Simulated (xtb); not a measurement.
**CH10BNSi2 (SMILES BCN([SiH3])[SiH3]): GFN2-xTB**

Wanted: an optimisation with harmonic vibrations of CH10BNSi2. 

Program for the calculation: xtb 6.7.1.

3 further runs of the same task are left out: 3 set aside as unsound or not needed.

## 1. The structure to begin with

CH10BNSi2 has 15 atoms, charge 0, and is taken as a singlet. SMILES: `BCN([SiH3])[SiH3]`. All atoms were displaced at random from a relaxed shape. The run starts from this shape.

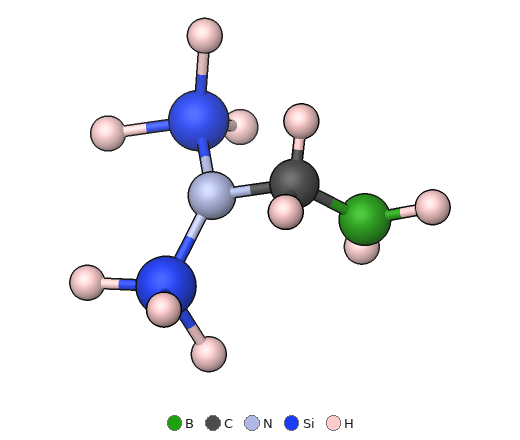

Viewed from a chosen angle; boron green, carbon dark grey, nitrogen light blue, silicon blue, hydrogen pink.

## 2. An optimisation with harmonic vibrations at GFN2-xTB

File geom.xyz:

```xyz
15

B     -1.005890     1.230700     1.309070
C     -1.046650     0.695110    -0.131830
N      0.105620    -0.282600    -0.433780
Si    -0.099080    -1.890600     0.057670
Si     1.585780     0.626630    -0.794800
H     -0.216600     1.047740     2.069530
H     -1.906440     2.071920     1.547510
H     -0.957400     1.472950    -0.829760
H     -1.853100     0.129900    -0.317770
H     -1.376630    -2.407200    -0.366110
H      0.961780    -2.672810    -0.449260
H     -0.076650    -2.062180     1.551870
H      2.312680     1.233190     0.250310
H      2.468270    -0.519710    -1.339590
H      1.317530     1.566190    -2.000860
```

Run with:

```sh
$ xtb --gfn 2 --ohess normal -c 0 --parallel 1 -- geom.xyz > run.log
```

The log of the run:

```text
* xtb version 6.7.1
[...]
          :  # basis functions                  42          :
[...]
          :  # electrons                        30          :
[...]
          :  Hamiltonian                  GFN2-xTB          :
[...]
          :  net charge                          0          :
          :  unpaired electrons                  0          :
[...]
   *** convergence criteria satisfied after 13 iterations ***
[...]
   *** GEOMETRY OPTIMIZATION CONVERGED AFTER 8 ITERATIONS ***
[...]
   *** convergence criteria satisfied after 3 iterations ***
[...]
         ::                     SUMMARY                     ::
         :::::::::::::::::::::::::::::::::::::::::::::::::::::
         :: total energy             -14.886695838159 Eh    ::
         :: gradient norm              0.000312486618 Eh/a0 ::
         :: HOMO-LUMO gap              2.597574177704 eV    ::
         ::.................................................::
         :: SCC energy               -15.049927232107 Eh    ::
         :: -> isotropic ES            0.052596870552 Eh    ::
         :: -> anisotropic ES          0.008541014977 Eh    ::
         :: -> anisotropic XC          0.003801997634 Eh    ::
         :: -> dispersion             -0.011502959036 Eh    ::
         :: repulsion energy           0.163231393947 Eh    ::
         :: add. restraining           0.000000000000 Eh    ::
         :: total charge               0.000000000000 e     ::
         :::::::::::::::::::::::::::::::::::::::::::::::::::::
[...]
        15        2.0000           -0.3542531              -9.6397 (HOMO)
        16                         -0.2587939              -7.0421 (LUMO)
[...]
     #   Z          covCN         q      C6AA      α(0)
     1   5 B        2.780     0.240    17.739     7.042
     2   6 C        3.791    -0.068    21.810     6.651
     3   7 N        2.547    -0.389    30.085     8.146
     4  14 Si       3.754     0.492    97.160    18.865
     5  14 Si       3.754     0.492    97.157    18.865
     6   1 H        0.940    -0.091     5.246     3.581
     7   1 H        0.939    -0.089     5.181     3.559
     8   1 H        0.923     0.036     2.506     2.476
     9   1 H        0.923     0.036     2.505     2.475
    10   1 H        0.917    -0.110     5.931     3.809
    11   1 H        0.920    -0.112     5.994     3.829
    12   1 H        0.916    -0.107     5.831     3.777
    13   1 H        0.916    -0.107     5.828     3.776
    14   1 H        0.920    -0.112     5.994     3.829
[...]
molecular dipole:
                 x           y           z       tot (Debye)
 q only:       -0.001       0.004       0.012
   full:       -0.215       0.164       0.036       0.694
molecular quadrupole (traceless):
[...]
          | TOTAL ENERGY              -14.886695838160 Eh   |
          | TOTAL ENTHALPY            -14.775903376577 Eh   |
          | TOTAL FREE ENERGY         -14.819749984879 Eh   |
          | GRADIENT NORM               0.000312490905 Eh/α |
[...]
```

Standard error:

```text
normal termination of xtb
```

It also wrote xtbopt.xyz:

```text
15
 energy: -14.886695838159 gnorm: 0.000312486618 xtb: 6.7.1
B           -1.02721220037131        1.28520168001737        1.30504007297997
C           -0.98596138189461        0.66376659539300       -0.13008801051835
N            0.12081597270784       -0.24116636097965       -0.43630274881590
Si          -0.07672720745083       -1.87627819292536        0.09719848062731
Si           1.61593984699155        0.51975146580890       -0.86388261992477
H           -0.20902347154135        1.02848882809821        2.09713590842237
H           -1.89930050078910        2.01666879968018        1.57176746408330
H           -0.98255107109152        1.47582115265703       -0.87050280501886
H           -1.92909655003603        0.13201292871494       -0.31692321304724
H           -1.38886379944569       -2.31484330352987       -0.39636273974378
H            1.01315018624280       -2.64308712161625       -0.49400916456766
H           -0.06647201002483       -2.00432892411979        1.56187613714271
H            2.23518115224751        1.23512619926587        0.26129978453987
H            2.49723909133003       -0.53493832271967       -1.35117332208781
H            1.29610362228480        1.49703367311114       -1.91287438588540
```

It took 1.5 s on 1 thread of AMD EPYC (Zen 3), shared host.

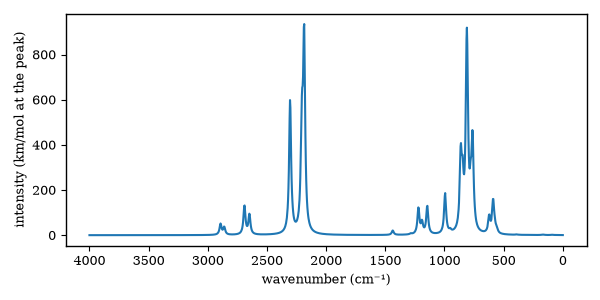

Harmonic infrared spectrum, unscaled, lines broadened by 10 cm⁻¹.

## 3. What came out

Level: GFN2-xTB.

| quantity | value |
| --- | --- |
| total energy at the end | -14.88670 Eh |
| dipole moment | 0.69 D |
| HOMO energy | -9.64 eV |
| LUMO energy | -7.04 eV |
| HOMO–LUMO gap | 2.60 eV |
| dispersion energy | -30.20 kJ/mol |
| mean polarisability (D4 model) | 94.5 bohr³ |
| lowest harmonic wavenumber | 82 cm⁻¹ |
| highest harmonic wavenumber | 2892 cm⁻¹ |
| zero-point energy | 263.8 kJ/mol |

In words: At the final geometry: Bond lengths: B1–C2 1.564 Å, C2–N3 1.462 Å, N3–Si4 1.731 Å, N3–Si5 1.731 Å, B1–H6 1.167 Å, B1–H7 1.169 Å, C2–H8 1.099 Å, C2–H9 1.099 Å, Si4–H10 1.469 Å, Si4–H11 1.458 Å, Si4–H12 1.470 Å, Si5–H13 1.470 Å, Si5–H14 1.458 Å, Si5–H15 1.469 Å. Some angles: B1–C2–N3 117.3°, C2–N3–Si4 115.7°, C2–N3–Si5 115.7°, Si4–N3–Si5 126.1°, B1–C2–H8 108.9°, B1–C2–H9 109.0°, N3–C2–H8 108.3°, N3–C2–H9 108.3°, C2–B1–H6 121.1°, C2–B1–H7 118.5°. All 39 modes are real, so the shape is a minimum at this level. Mulliken charges run from -0.39 on N3 to +0.49 on Si5.
